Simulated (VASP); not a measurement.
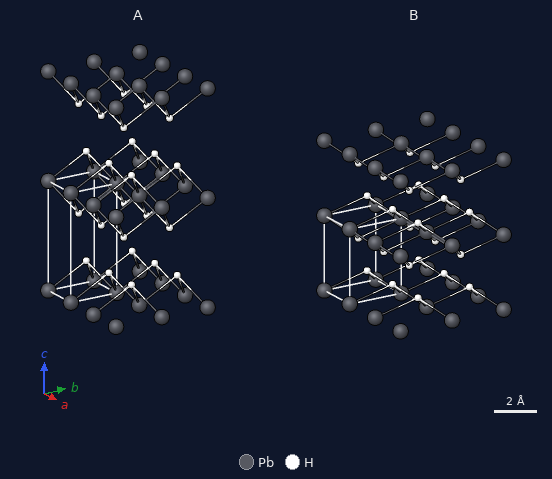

Two geometries of crystalline H$_{2}$Pb (a generated structure, set up in P-3m1), drawn at one scale. One is the start of a relaxation, the other its converged end. The picture is a ball-and-stick view of the cell of the calculation, repeated 3 × 2 × 2 with one cell outlined, seen slightly off an axis.

The calculation used Kohn-Sham DFT of a periodic cell, PBE, VASP PAW PBE potentials, recommended (VASP). Set-up: plane-wave cutoff 600 eV; k-point mesh 11 × 11 × 6; occupations fermi-dirac; smearing width 0.05 eV; no spin polarisation.

### Which of the two is the end point?

Structure B is the relaxed one. The run lets cell and atoms move. After 18 geometry steps the energy has fallen by 0.694 eV per cell of the calculation. Largest force component: 0.24 eV/Å at the start, 0.001 eV/Å at the end. The pressure goes from 5.75 to 0.00 GPa. The largest moves relative to the cell, 0.076 Å, are those of H atoms. Pb stays in place. The volume changes by −13.3 %, with a = b 3.328 → 3.748 Å (+12.6 %), c 5.325 → 3.641 Å (−31.6 %). Near-neighbour distances that change, for instance: H–Pb 2.338 → 2.319 Å. The space group stays P-3m1 (No. 164). The volume changes by over a tenth within one run on a fixed set of plane waves, so the end point should be relaxed again from the new cell. It ran on 1 thread of Intel(R) Xeon(R) Platinum 8488C (Sapphire Rapids) (shared host).

Limits of the set-up: without a dispersion correction the spacing of layers or molecules that only dispersion holds together is unreliable.

The PBE cell relaxation behind this (3 atoms in its input) took 6.6 min (wall time) on one MPI rank of Intel Xeon Platinum 8488C (Sapphire Rapids). Command: `mpirun -np 1 vasp_std > vasp.out`. The machine was shared with other jobs.
